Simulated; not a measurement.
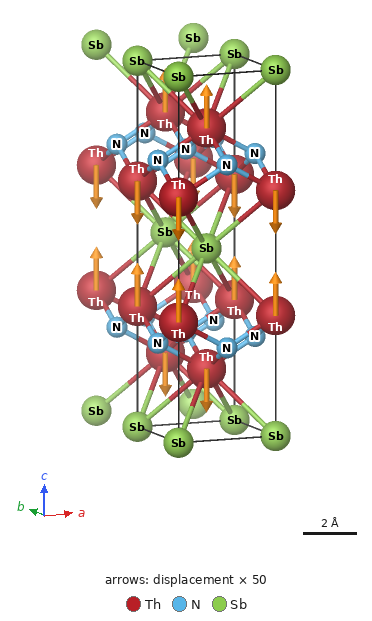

A relaxation of a crystal of Th2SbN2 (built on the La2O2Te type) (coarse preliminary run). The starting structure is drawn; orange arrows show the displacements (the part carried along by the change of the cell is left out), 50 times their true length.

A ball-and-stick model of the conventional cell (2 times the calculation's cell), repeated 1 × 2 × 1 with one cell outlined, seen slightly off an axis. Lengths and directions refer to the drawn axes.

Case: volume 23.313 Å^3/atom.

Theory: DFT PBEsol, scalar-relativistic, plane waves, PAW.

Input file:
```yaml
crystal:
  lattice:
    - [-2.0225822967, 2.0225822967, 7.1235879258]
    - [2.0225822967, -2.0225822967, 7.1235879258]
    - [2.0225822967, 2.0225822967, -7.1235879258]
  atoms:
    - { symbol: Th, position: [0.3290923332, 0.3290923332, 0.0] }
    - { symbol: Th, position: [0.6709076668, 0.6709076668, 0.0] }
    - { symbol: "N", position: [0.75, 0.25, 0.5] }
    - { symbol: "N", position: [0.25, 0.75, 0.5] }
    - { symbol: Sb, position: [0.0, 0.0, 0.0] }
basis:
  ecutwfc: 420
  ecutrho_ratio: 4
kpoints:
  mp_grid: { grid: [6, 6, 6] }
hamiltonian:
  xc: pbesol
scf:
  occupations: { method: gaussian, width: 0.05 }
output:
  forces: true
  stress: true
  eigenvalues: true
relax:
  f_tol: 0.04
  max_steps: 40
  cell: { stress_tol: 0.4, fix: [volume] }
```

Command:
```bash
dft run input.yaml --threads 4 --pin off --max-ram 8192MiB --backend cpu --events-out ev --progress --plain --runs-dir out
```

Question: Which element moves most?

Answer: Thorium: up to 0.034 Å, against 0.000 Å for nitrogen.

Question: What happened in the run?

Answer: Over 2 accepted moves (4 points after the start) the energy falls by 6.8 meV per atom. Largest force component: 0.91 eV/Å at the start, 0.0075 eV/Å at the end. The pressure goes from −1.84 to −4.06 GPa. The line search rejected the trial step at point 1 of the run, counted from 0. The SCF was repeated once at an unchanged geometry on a basis and grid sized afresh for the cell, which shifted the energy by less than 0.05 meV per atom at most. The largest moves relative to the cell, 0.034 Å, are those of Th1 and Th2. Th2 goes along −c. N and Sb stay in place. The drawn cell changes at constant volume: a = b 4.045 → 4.063 Å (+0.5 %), c 14.247 → 14.119 Å (−0.9 %). Some distances before and after: Th1–Sb5 3.756 → 3.730 Å, Th1–N3 2.315 → 2.335 Å. The space group stays I4/mmm (No. 139). Cost: 10 s on 4 threads of Arm Neoverse V2, on a shared host, peak memory 0.52 GiB.
